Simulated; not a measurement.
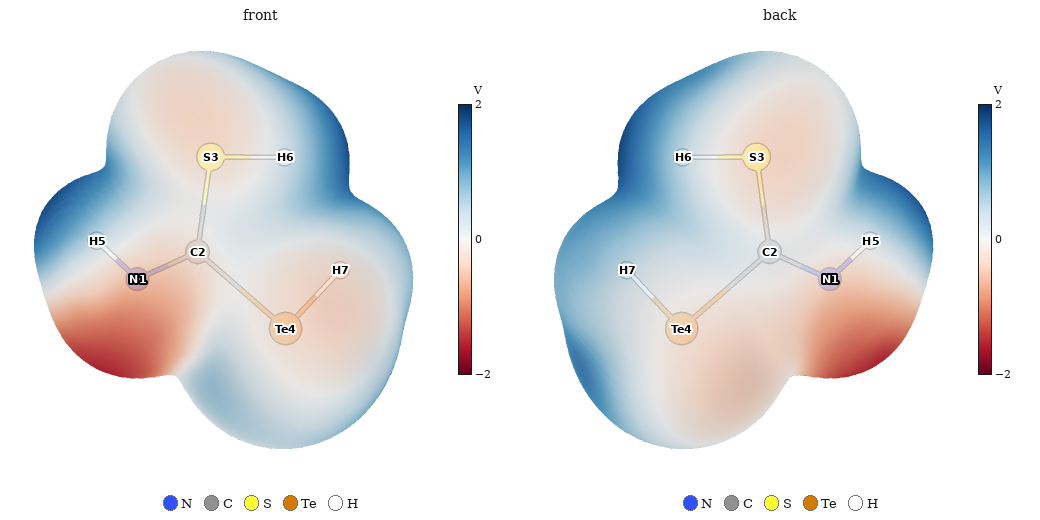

The picture shows: CH$_{3}$NSTe. The molecular electrostatic potential painted on the density surface at 0.002 e/bohr³, seen from the front and from behind; red is negative and blue positive.

Geometry: PBE0-D4/def2-TZVP; core potentials replace the inner electrons of Te.

Theory: RKS PBE0-D4/def2-TZVPP.

Input file:

```
crystal:
  periodic: [false, false, false]
  atoms:
    - {symbol: N, position_ang: [1.251293, -1.232800, 0.280707]}
    - {symbol: C, position_ang: [0.368074, -0.361855, 0.074152]}
    - {symbol: S, position_ang: [-0.058405, 0.909306, 1.227695]}
    - {symbol: Te, position_ang: [-0.632493, -0.512330, -1.792067]}
    - {symbol: H, position_ang: [1.748633, -1.109886, 1.162325]}
    - {symbol: H, position_ang: [-0.787593, 1.671503, 0.401322]}
    - {symbol: H, position_ang: [-1.828209, 0.568062, -1.399833]}
basis:
  gaussian: {orbitals: def2-TZVPP}
hamiltonian: {xc: pbe0, dispersion: d4}
output: {orbitals: {seedname: orbitals}}
```

Launched as:

```sh
dft run in.yaml --threads 2 --pin off --events-out ev --progress --plain --max-ram 4352MiB
```

**Where is the surface potential most negative and most positive?**

The most negative region (about −1.5 V) lies over N1, the most positive (about +1.8 V) over H5 and H6. N1 is a likely acceptor of a hydrogen bond.

Run time: a run of the PBE0-D4/def2-TZVPP single point behind this (7 atoms in its input) needed 3.3 s of wall time on 2 threads of Arm Neoverse V2. The host was shared, and the program was a development build.
